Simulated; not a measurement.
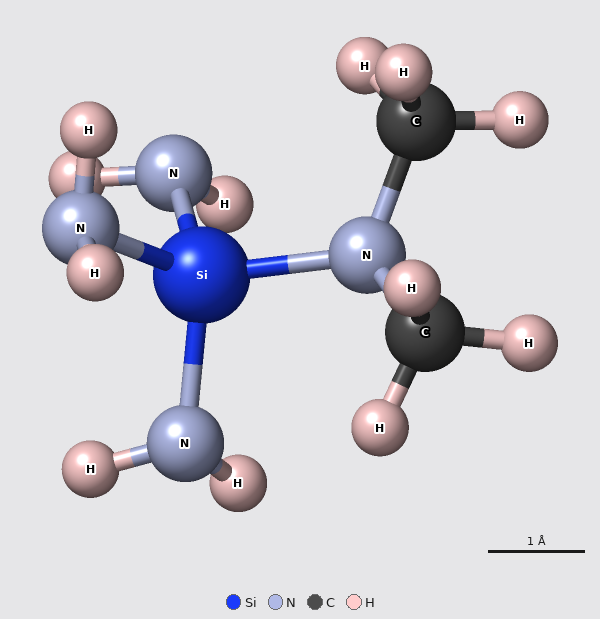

*The structure as given in the input (ball-and-stick view, seen at a tilt).*

Bond lengths as drawn: C–H 1.10 to 1.11 Å, C–N 1.49 Å, H–N 1.05 Å and N–Si 1.76 to 1.77 Å.

**Molecular dynamics, with input and output: C$_{2}$H$_{12}$N$_{4}$Si (part 1 of 2)**

System: C$_{2}$H$_{12}$N$_{4}$Si.
Method: RKS r2SCAN-D4/STO-3G.

It belongs to a series of runs on one base structure; here: dynamics from the start.

Input file
```yaml
crystal:
  periodic: [false, false, false]
  atoms:
    - { symbol: Si, position_ang: [0.031876, -0.031615, 0.01596] }
    - { symbol: "N", position_ang: [0.137155, -0.344289, 1.746642] }
    - { symbol: C, position_ang: [-1.150511, -0.509789, 2.477445] }
    - { symbol: H, position_ang: [-1.852451, -1.064169, 1.831614] }
    - { symbol: H, position_ang: [-0.990208, -1.084229, 3.409016] }
    - { symbol: H, position_ang: [-1.622756, 0.455915, 2.763008] }
    - { symbol: C, position_ang: [1.088825, 0.498495, 2.523619] }
    - { symbol: H, position_ang: [1.382384, -0.018316, 3.456624] }
    - { symbol: H, position_ang: [1.989596, 0.668395, 1.909821] }
    - { symbol: H, position_ang: [0.668643, 1.486894, 2.812648] }
    - { symbol: "N", position_ang: [1.733365, 0.043835, -0.460022] }
    - { symbol: H, position_ang: [2.210383, -0.875461, -0.295412] }
    - { symbol: H, position_ang: [1.815688, 0.194421, -1.494399] }
    - { symbol: "N", position_ang: [-0.634258, 1.441687, -0.698289] }
    - { symbol: H, position_ang: [-1.619383, 1.588638, -0.36817] }
    - { symbol: H, position_ang: [-0.1205, 2.282413, -0.337747] }
    - { symbol: "N", position_ang: [-1.106944, -1.270661, -0.524272] }
    - { symbol: H, position_ang: [-0.729197, -2.232239, -0.345396] }
    - { symbol: H, position_ang: [-1.225907, -1.229926, -1.565192] }
basis:
  gaussian: { orbitals: STO-3G }
hamiltonian:
  xc: r2scan
  dispersion: d4
md:
  timestep: 0.5
  n_steps: 150
  ensemble: nvt_nose_hoover
  temperature: 300.0
  initial_velocities: maxwell_boltzmann
  seed: 239383
  nose_hoover: { tau: 300.0, chain_length: 5 }
```

Run on 1 thread of AMD EPYC (Zen 5), 24 GiB of memory available, shared host.

Command:
```bash
dft run input.yaml --threads 1 --pin off --max-ram 2048MiB --backend cpu --events-out ev --progress --plain --runs-dir out
```

The program's output
```
Engine: dft, x86_64-unknown-linux-gnu
Functional definition: r2SCAN
  parameter k0 = 0.174
  parameter k1 = 0.065
  parameter a1 = 4.9479
  exchange = r2scan_x(k0 = k0, k1 = k1, a1 = a1)
  correlation = r2scan_c
755 factors; integrals over basis functions are off by at most 1.5e-5 eV
mean field evaluation 1: about -15904.5391 eV, gradient 3.6e1 eV
mean field evaluation 2: about -15904.2290 eV, gradient 3.8e1 eV
mean field evaluation 4: about -15908.4610 eV, gradient 9.7e-1 eV
mean field evaluation 8: about -15908.3085 eV, gradient 3.6e-2 eV
mean field -15908.30851142 eV, -584.6195547560 hartree, gradient 1.6e-5 eV, S^2 0.000000; 0 other end points of the search recorded, 0 dependent functions left out
the calculation of the forces begins
reference -15908.30851953 eV, -584.6195550538 hartree; 33, 33 occupied and 18, 18 virtual orbitals, 755 factors
md step     0: t =     0.00 fs  T =   300.0 K  F+E_penalty+E_count = -15908.43837569 eV  E_kin = 0.659226 eV  conserved = -15907.77914970 eV  (23 SCF iters)
these checks for a lower state are left out or cut short: starts, cluster_reference, orbital_swaps, neighbouring_geometries, increment
755 factors; integrals over basis functions are off by at most 1.4e-5 eV
mean field evaluation 16: about -15908.4486 eV, gradient 8.3e-1 eV
mean field -15908.29621901 eV, -584.6191030183 hartree, gradient 2.3e-5 eV, S^2 0.000000; 0 other end points of the search recorded, 0 dependent functions left out
the calculation of the forces begins
reference -15908.29622712 eV, -584.6191033162 hartree; 33, 33 occupied and 18, 18 virtual orbitals, 755 factors
md step     1: t =     0.50 fs  T =   294.5 K  F+E_penalty+E_count = -15908.42600006 eV  E_kin = 0.647132 eV  conserved = -15907.77886832 eV  (24 SCF iters)
[... from here on the SCF iterations and repeated set-up lines of each step are left out, up to the last step ...]
md step     2: t =     1.00 fs  T =   279.9 K  F+E_penalty+E_count = -15908.39318515 eV  E_kin = 0.615009 eV  conserved = -15907.77817630 eV  (25 SCF iters)
md step     3: t =     1.50 fs  T =   260.9 K  F+E_penalty+E_count = -15908.35065521 eV  E_kin = 0.573283 eV  conserved = -15907.77737260 eV  (24 SCF iters)
md step     4: t =     2.00 fs  T =   243.1 K  F+E_penalty+E_count = -15908.31092364 eV  E_kin = 0.534147 eV  conserved = -15907.77677742 eV  (25 SCF iters)
md step     5: t =     2.50 fs  T =   230.6 K  F+E_penalty+E_count = -15908.28330443 eV  E_kin = 0.506704 eV  conserved = -15907.77660240 eV  (25 SCF iters)
md step     6: t =     3.00 fs  T =   224.7 K  F+E_penalty+E_count = -15908.27058809 eV  E_kin = 0.493718 eV  conserved = -15907.77687385 eV  (25 SCF iters)
md step     7: t =     3.50 fs  T =   223.5 K  F+E_penalty+E_count = -15908.26859926 eV  E_kin = 0.491168 eV  conserved = -15907.77743776 eV  (25 SCF iters)
md step     8: t =     4.00 fs  T =   223.2 K  F+E_penalty+E_count = -15908.26857937 eV  E_kin = 0.490554 eV  conserved = -15907.77803521 eV  (24 SCF iters)
md step     9: t =     4.50 fs  T =   219.7 K  F+E_penalty+E_count = -15908.26124878 eV  E_kin = 0.482860 eV  conserved = -15907.77840251 eV  (24 SCF iters)
md step    10: t =     5.00 fs  T =   210.5 K  F+E_penalty+E_count = -15908.24096308 eV  E_kin = 0.462618 eV  conserved = -15907.77836236 eV  (25 SCF iters)
md step    11: t =     5.50 fs  T =   196.0 K  F+E_penalty+E_count = -15908.20847855 eV  E_kin = 0.430606 eV  conserved = -15907.77789557 eV  (26 SCF iters)
md step    12: t =     6.00 fs  T =   179.3 K  F+E_penalty+E_count = -15908.17117989 eV  E_kin = 0.394031 eV  conserved = -15907.77717723 eV  (25 SCF iters)
md step    13: t =     6.50 fs  T =   165.5 K  F+E_penalty+E_count = -15908.14026635 eV  E_kin = 0.363765 eV  conserved = -15907.77653544 eV  (26 SCF iters)
md step    14: t =     7.00 fs  T =   159.0 K  F+E_penalty+E_count = -15908.12565235 eV  E_kin = 0.349391 eV  conserved = -15907.77630095 eV  (24 SCF iters)
md step    15: t =     7.50 fs  T =   161.3 K  F+E_penalty+E_count = -15908.13091668 eV  E_kin = 0.354349 eV  conserved = -15907.77661469 eV  (24 SCF iters)
md step    16: t =     8.00 fs  T =   170.2 K  F+E_penalty+E_count = -15908.15118215 eV  E_kin = 0.373905 eV  conserved = -15907.77733286 eV  (25 SCF iters)
md step    17: t =     8.50 fs  T =   180.8 K  F+E_penalty+E_count = -15908.17531471 eV  E_kin = 0.397267 eV  conserved = -15907.77811233 eV  (25 SCF iters)
md step    18: t =     9.00 fs  T =   187.8 K  F+E_penalty+E_count = -15908.19117497 eV  E_kin = 0.412644 eV  conserved = -15907.77860660 eV  (25 SCF iters)
md step    19: t =     9.50 fs  T =   187.7 K  F+E_penalty+E_count = -15908.19098538 eV  E_kin = 0.412443 eV  conserved = -15907.77863102 eV  (26 SCF iters)
md step    20: t =    10.00 fs  T =   180.3 K  F+E_penalty+E_count = -15908.17425449 eV  E_kin = 0.396136 eV  conserved = -15907.77821917 eV  (25 SCF iters)
md step    21: t =    10.50 fs  T =   168.3 K  F+E_penalty+E_count = -15908.14731851 eV  E_kin = 0.369853 eV  conserved = -15907.77757897 eV  (25 SCF iters)
md step    22: t =    11.00 fs  T =   156.2 K  F+E_penalty+E_count = -15908.12013676 eV  E_kin = 0.343274 eV  conserved = -15907.77698992 eV  (25 SCF iters)
md step    23: t =    11.50 fs  T =   148.1 K  F+E_penalty+E_count = -15908.10191886 eV  E_kin = 0.325370 eV  conserved = -15907.77668898 eV  (25 SCF iters)
md step    24: t =    12.00 fs  T =   146.0 K  F+E_penalty+E_count = -15908.09740481 eV  E_kin = 0.320780 eV  conserved = -15907.77677800 eV  (25 SCF iters)
md step    25: t =    12.50 fs  T =   149.4 K  F+E_penalty+E_count = -15908.10525325 eV  E_kin = 0.328232 eV  conserved = -15907.77718859 eV  (24 SCF iters)
md step    26: t =    13.00 fs  T =   155.4 K  F+E_penalty+E_count = -15908.11908683 eV  E_kin = 0.341552 eV  conserved = -15907.77771828 eV  (24 SCF iters)
md step    27: t =    13.50 fs  T =   160.5 K  F+E_penalty+E_count = -15908.13063261 eV  E_kin = 0.352713 eV  conserved = -15907.77812084 eV  (25 SCF iters)
md step    28: t =    14.00 fs  T =   161.8 K  F+E_penalty+E_count = -15908.13355399 eV  E_kin = 0.355562 eV  conserved = -15907.77821151 eV  (25 SCF iters)
md step    29: t =    14.50 fs  T =   158.6 K  F+E_penalty+E_count = -15908.12631783 eV  E_kin = 0.348606 eV  conserved = -15907.77795114 eV  (25 SCF iters)
md step    30: t =    15.00 fs  T =   152.7 K  F+E_penalty+E_count = -15908.11278546 eV  E_kin = 0.335567 eV  conserved = -15907.77747686 eV  (24 SCF iters)
md step    31: t =    15.50 fs  T =   147.1 K  F+E_penalty+E_count = -15908.10010661 eV  E_kin = 0.323343 eV  conserved = -15907.77704205 eV  (24 SCF iters)
md step    32: t =    16.00 fs  T =   144.8 K  F+E_penalty+E_count = -15908.09485200 eV  E_kin = 0.318269 eV  conserved = -15907.77688162 eV  (25 SCF iters)
md step    33: t =    16.50 fs  T =   146.9 K  F+E_penalty+E_count = -15908.09946732 eV  E_kin = 0.322718 eV  conserved = -15907.77706994 eV  (26 SCF iters)
md step    34: t =    17.00 fs  T =   152.0 K  F+E_penalty+E_count = -15908.11111958 eV  E_kin = 0.333973 eV  conserved = -15907.77748910 eV  (27 SCF iters)
md step    35: t =    17.50 fs  T =   157.4 K  F+E_penalty+E_count = -15908.12343825 eV  E_kin = 0.345884 eV  conserved = -15907.77792116 eV  (25 SCF iters)
md step    36: t =    18.00 fs  T =   160.2 K  F+E_penalty+E_count = -15908.12980401 eV  E_kin = 0.352014 eV  conserved = -15907.77818320 eV  (26 SCF iters)
md step    37: t =    18.50 fs  T =   158.6 K  F+E_penalty+E_count = -15908.12618598 eV  E_kin = 0.348404 eV  conserved = -15907.77820246 eV  (25 SCF iters)
md step    38: t =    19.00 fs  T =   152.3 K  F+E_penalty+E_count = -15908.11232819 eV  E_kin = 0.334762 eV  conserved = -15907.77801332 eV  (25 SCF iters)
md step    39: t =    19.50 fs  T =   142.9 K  F+E_penalty+E_count = -15908.09127688 eV  E_kin = 0.314044 eV  conserved = -15907.77770733 eV  (25 SCF iters)
md step    40: t =    20.00 fs  T =   132.5 K  F+E_penalty+E_count = -15908.06794597 eV  E_kin = 0.291057 eV  conserved = -15907.77738915 eV  (25 SCF iters)
md step    41: t =    20.50 fs  T =   123.2 K  F+E_penalty+E_count = -15908.04742388 eV  E_kin = 0.270796 eV  conserved = -15907.77715230 eV  (25 SCF iters)
md step    42: t =    21.00 fs  T =   116.9 K  F+E_penalty+E_count = -15908.03344355 eV  E_kin = 0.256923 eV  conserved = -15907.77707003 eV  (25 SCF iters)
md step    43: t =    21.50 fs  T =   114.1 K  F+E_penalty+E_count = -15908.02724668 eV  E_kin = 0.250649 eV  conserved = -15907.77717122 eV  (26 SCF iters)
md step    44: t =    22.00 fs  T =   113.9 K  F+E_penalty+E_count = -15908.02718233 eV  E_kin = 0.250365 eV  conserved = -15907.77741532 eV  (26 SCF iters)
md step    45: t =    22.50 fs  T =   114.8 K  F+E_penalty+E_count = -15908.02940761 eV  E_kin = 0.252344 eV  conserved = -15907.77768686 eV  (26 SCF iters)
md step    46: t =    23.00 fs  T =   114.9 K  F+E_penalty+E_count = -15908.02970506 eV  E_kin = 0.252514 eV  conserved = -15907.77784155 eV  (26 SCF iters)
md step    47: t =    23.50 fs  T =   113.1 K  F+E_penalty+E_count = -15908.02570378 eV  E_kin = 0.248598 eV  conserved = -15907.77778316 eV  (27 SCF iters)
md step    48: t =    24.00 fs  T =   109.9 K  F+E_penalty+E_count = -15908.01831059 eV  E_kin = 0.241484 eV  conserved = -15907.77753166 eV  (26 SCF iters)
md step    49: t =    24.50 fs  T =   106.9 K  F+E_penalty+E_count = -15908.01136810 eV  E_kin = 0.234875 eV  conserved = -15907.77722538 eV  (26 SCF iters)
md step    50: t =    25.00 fs  T =   106.1 K  F+E_penalty+E_count = -15908.00953669 eV  E_kin = 0.233254 eV  conserved = -15907.77704296 eV  (26 SCF iters)
md step    51: t =    25.50 fs  T =   108.9 K  F+E_penalty+E_count = -15908.01558556 eV  E_kin = 0.239286 eV  conserved = -15907.77708950 eV  (27 SCF iters)
md step    52: t =    26.00 fs  T =   114.8 K  F+E_penalty+E_count = -15908.02879399 eV  E_kin = 0.252285 eV  conserved = -15907.77732990 eV  (27 SCF iters)
md step    53: t =    26.50 fs  T =   122.3 K  F+E_penalty+E_count = -15908.04544655 eV  E_kin = 0.268677 eV  conserved = -15907.77762377 eV  (27 SCF iters)
md step    54: t =    27.00 fs  T =   129.2 K  F+E_penalty+E_count = -15908.06092001 eV  E_kin = 0.283980 eV  conserved = -15907.77783145 eV  (26 SCF iters)
md step    55: t =    27.50 fs  T =   134.2 K  F+E_penalty+E_count = -15908.07183717 eV  E_kin = 0.294874 eV  conserved = -15907.77789392 eV  (25 SCF iters)
md step    56: t =    28.00 fs  T =   136.6 K  F+E_penalty+E_count = -15908.07703090 eV  E_kin = 0.300158 eV  conserved = -15907.77784520 eV  (25 SCF iters)
md step    57: t =    28.50 fs  T =   136.7 K  F+E_penalty+E_count = -15908.07712499 eV  E_kin = 0.300384 eV  conserved = -15907.77775628 eV  (27 SCF iters)
md step    58: t =    29.00 fs  T =   135.1 K  F+E_penalty+E_count = -15908.07350286 eV  E_kin = 0.296888 eV  conserved = -15907.77767389 eV  (24 SCF iters)
md step    59: t =    29.50 fs  T =   132.5 K  F+E_penalty+E_count = -15908.06756864 eV  E_kin = 0.291071 eV  conserved = -15907.77760057 eV  (26 SCF iters)
md step    60: t =    30.00 fs  T =   129.4 K  F+E_penalty+E_count = -15908.06062237 eV  E_kin = 0.284245 eV  conserved = -15907.77752364 eV  (26 SCF iters)
md step    61: t =    30.50 fs  T =   126.4 K  F+E_penalty+E_count = -15908.05396695 eV  E_kin = 0.277703 eV  conserved = -15907.77745437 eV  (26 SCF iters)
md step    62: t =    31.00 fs  T =   124.0 K  F+E_penalty+E_count = -15908.04871407 eV  E_kin = 0.272519 eV  conserved = -15907.77742853 eV  (26 SCF iters)
md step    63: t =    31.50 fs  T =   122.5 K  F+E_penalty+E_count = -15908.04529026 eV  E_kin = 0.269105 eV  conserved = -15907.77746307 eV  (25 SCF iters)
md step    64: t =    32.00 fs  T =   121.5 K  F+E_penalty+E_count = -15908.04323801 eV  E_kin = 0.267040 eV  conserved = -15907.77752030 eV  (26 SCF iters)
md step    65: t =    32.50 fs  T =   120.9 K  F+E_penalty+E_count = -15908.04178458 eV  E_kin = 0.265621 eV  conserved = -15907.77753059 eV  (25 SCF iters)
md step    66: t =    33.00 fs  T =   120.5 K  F+E_penalty+E_count = -15908.04083042 eV  E_kin = 0.264780 eV  conserved = -15907.77746220 eV  (25 SCF iters)
md step    67: t =    33.50 fs  T =   120.8 K  F+E_penalty+E_count = -15908.04136954 eV  E_kin = 0.265461 eV  conserved = -15907.77736693 eV  (25 SCF iters)
md step    68: t =    34.00 fs  T =   122.4 K  F+E_penalty+E_count = -15908.04470849 eV  E_kin = 0.268867 eV  conserved = -15907.77734796 eV  (25 SCF iters)
md step    69: t =    34.50 fs  T =   125.2 K  F+E_penalty+E_count = -15908.05098677 eV  E_kin = 0.275078 eV  conserved = -15907.77746493 eV  (25 SCF iters)
md step    70: t =    35.00 fs  T =   128.5 K  F+E_penalty+E_count = -15908.05836476 eV  E_kin = 0.282309 eV  conserved = -15907.77766352 eV  (25 SCF iters)
md step    71: t =    35.50 fs  T =   130.9 K  F+E_penalty+E_count = -15908.06387002 eV  E_kin = 0.287728 eV  conserved = -15907.77780274 eV  (25 SCF iters)
md step    72: t =    36.00 fs  T =   131.7 K  F+E_penalty+E_count = -15908.06548224 eV  E_kin = 0.289434 eV  conserved = -15907.77776497 eV  (25 SCF iters)
md step    73: t =    36.50 fs  T =   131.1 K  F+E_penalty+E_count = -15908.06385044 eV  E_kin = 0.288068 eV  conserved = -15907.77755510 eV  (25 SCF iters)
md step    74: t =    37.00 fs  T =   130.5 K  F+E_penalty+E_count = -15908.06218163 eV  E_kin = 0.286702 eV  conserved = -15907.77730924 eV  (25 SCF iters)
md step    75: t =    37.50 fs  T =   131.5 K  F+E_penalty+E_count = -15908.06419676 eV  E_kin = 0.288882 eV  conserved = -15907.77720163 eV  (25 SCF iters)
md step    76: t =    38.00 fs  T =   134.8 K  F+E_penalty+E_count = -15908.07153838 eV  E_kin = 0.296166 eV  conserved = -15907.77731885 eV  (25 SCF iters)
md step    77: t =    38.50 fs  T =   139.7 K  F+E_penalty+E_count = -15908.08247243 eV  E_kin = 0.306882 eV  conserved = -15907.77759971 eV  (23 SCF iters)
md step    78: t =    39.00 fs  T =   144.3 K  F+E_penalty+E_count = -15908.09279494 eV  E_kin = 0.316990 eV  conserved = -15907.77788016 eV  (25 SCF iters)
md step    79: t =    39.50 fs  T =   146.7 K  F+E_penalty+E_count = -15908.09828434 eV  E_kin = 0.322421 eV  conserved = -15907.77800661 eV  (25 SCF iters)
md step    80: t =    40.00 fs  T =   146.2 K  F+E_penalty+E_count = -15908.09702490 eV  E_kin = 0.321306 eV  conserved = -15907.77793098 eV  (25 SCF iters)
md step    81: t =    40.50 fs  T =   143.2 K  F+E_penalty+E_count = -15908.09019102 eV  E_kin = 0.314755 eV  conserved = -15907.77771807 eV  (25 SCF iters)
md step    82: t =    41.00 fs  T =   139.3 K  F+E_penalty+E_count = -15908.08112229 eV  E_kin = 0.305992 eV  conserved = -15907.77748116 eV  (25 SCF iters)
md step    83: t =    41.50 fs  T =   136.0 K  F+E_penalty+E_count = -15908.07363253 eV  E_kin = 0.298749 eV  conserved = -15907.77730261 eV  (26 SCF iters)
md step    84: t =    42.00 fs  T =   134.7 K  F+E_penalty+E_count = -15908.07066481 eV  E_kin = 0.295933 eV  conserved = -15907.77721857 eV  (25 SCF iters)
md step    85: t =    42.50 fs  T =   136.0 K  F+E_penalty+E_count = -15908.07360178 eV  E_kin = 0.298906 eV  conserved = -15907.77725132 eV  (25 SCF iters)
md step    86: t =    43.00 fs  T =   139.7 K  F+E_penalty+E_count = -15908.08185194 eV  E_kin = 0.307054 eV  conserved = -15907.77742417 eV  (26 SCF iters)
md step    87: t =    43.50 fs  T =   144.5 K  F+E_penalty+E_count = -15908.09254124 eV  E_kin = 0.317516 eV  conserved = -15907.77772553 eV  (25 SCF iters)
md step    88: t =    44.00 fs  T =   148.2 K  F+E_penalty+E_count = -15908.10084493 eV  E_kin = 0.325568 eV  conserved = -15907.77805447 eV  (25 SCF iters)
md step    89: t =    44.50 fs  T =   148.5 K  F+E_penalty+E_count = -15908.10162922 eV  E_kin = 0.326245 eV  conserved = -15907.77824069 eV  (25 SCF iters)
md step    90: t =    45.00 fs  T =   144.2 K  F+E_penalty+E_count = -15908.09208240 eV  E_kin = 0.316879 eV  conserved = -15907.77813900 eV  (25 SCF iters)
md step    91: t =    45.50 fs  T =   136.1 K  F+E_penalty+E_count = -15908.07386201 eV  E_kin = 0.299128 eV  conserved = -15907.77774676 eV  (24 SCF iters)
md step    92: t =    46.00 fs  T =   126.9 K  F+E_penalty+E_count = -15908.05305364 eV  E_kin = 0.278898 eV  conserved = -15907.77724046 eV  (26 SCF iters)
md step    93: t =    46.50 fs  T =   120.0 K  F+E_penalty+E_count = -15908.03744040 eV  E_kin = 0.263706 eV  conserved = -15907.77688836 eV  (25 SCF iters)
md step    94: t =    47.00 fs  T =   117.8 K  F+E_penalty+E_count = -15908.03241970 eV  E_kin = 0.258754 eV  conserved = -15907.77688797 eV  (25 SCF iters)
md step    95: t =    47.50 fs  T =   120.2 K  F+E_penalty+E_count = -15908.03801029 eV  E_kin = 0.264060 eV  conserved = -15907.77724086 eV  (25 SCF iters)
md step    96: t =    48.00 fs  T =   124.9 K  F+E_penalty+E_count = -15908.04881899 eV  E_kin = 0.274426 eV  conserved = -15907.77775479 eV  (24 SCF iters)
md step    97: t =    48.50 fs  T =   128.4 K  F+E_penalty+E_count = -15908.05695619 eV  E_kin = 0.282232 eV  conserved = -15907.77816111 eV  (25 SCF iters)
md step    98: t =    49.00 fs  T =   128.1 K  F+E_penalty+E_count = -15908.05615588 eV  E_kin = 0.281410 eV  conserved = -15907.77825899 eV  (25 SCF iters)
md step    99: t =    49.50 fs  T =   123.1 K  F+E_penalty+E_count = -15908.04489491 eV  E_kin = 0.270478 eV  conserved = -15907.77800641 eV  (25 SCF iters)
md step   100: t =    50.00 fs  T =   115.2 K  F+E_penalty+E_count = -15908.02707557 eV  E_kin = 0.253210 eV  conserved = -15907.77752801 eV  (25 SCF iters)
md step   101: t =    50.50 fs  T =   107.8 K  F+E_penalty+E_count = -15908.01012236 eV  E_kin = 0.236806 eV  conserved = -15907.77704776 eV  (25 SCF iters)
md step   102: t =    51.00 fs  T =   104.0 K  F+E_penalty+E_count = -15908.00151305 eV  E_kin = 0.228526 eV  conserved = -15907.77678444 eV  (20 SCF iters)
md step   103: t =    51.50 fs  T =   105.7 K  F+E_penalty+E_count = -15908.00535895 eV  E_kin = 0.232365 eV  conserved = -15907.77685830 eV  (21 SCF iters)
md step   104: t =    52.00 fs  T =   112.5 K  F+E_penalty+E_count = -15908.02049183 eV  E_kin = 0.247178 eV  conserved = -15907.77724815 eV  (21 SCF iters)
md step   105: t =    52.50 fs  T =   121.5 K  F+E_penalty+E_count = -15908.04079335 eV  E_kin = 0.267007 eV  conserved = -15907.77779681 eV  (25 SCF iters)
md step   106: t =    53.00 fs  T =   129.0 K  F+E_penalty+E_count = -15908.05767188 eV  E_kin = 0.283500 eV  conserved = -15907.77826561 eV  (25 SCF iters)
md step   107: t =    53.50 fs  T =   131.8 K  F+E_penalty+E_count = -15908.06379987 eV  E_kin = 0.289548 eV  conserved = -15907.77843242 eV  (25 SCF iters)
md step   108: t =    54.00 fs  T =   128.6 K  F+E_penalty+E_count = -15908.05656469 eV  E_kin = 0.282631 eV  conserved = -15907.77820166 eV  (25 SCF iters)
md step   109: t =    54.50 fs  T =   121.1 K  F+E_penalty+E_count = -15908.03950964 eV  E_kin = 0.266189 eV  conserved = -15907.77767402 eV  (25 SCF iters)
md step   110: t =    55.00 fs  T =   112.9 K  F+E_penalty+E_count = -15908.02075333 eV  E_kin = 0.248075 eV  conserved = -15907.77711149 eV  (25 SCF iters)
md step   111: t =    55.50 fs  T =   107.7 K  F+E_penalty+E_count = -15908.00897199 eV  E_kin = 0.236689 eV  conserved = -15907.77679347 eV  (25 SCF iters)
```

The r2SCAN-D4/STO-3G dynamics run behind this (19 atoms in its input) took 7.7 min of wall time on one thread of AMD EPYC 9B45 (Zen 5). The machine was shared with other jobs. The program was a development build.
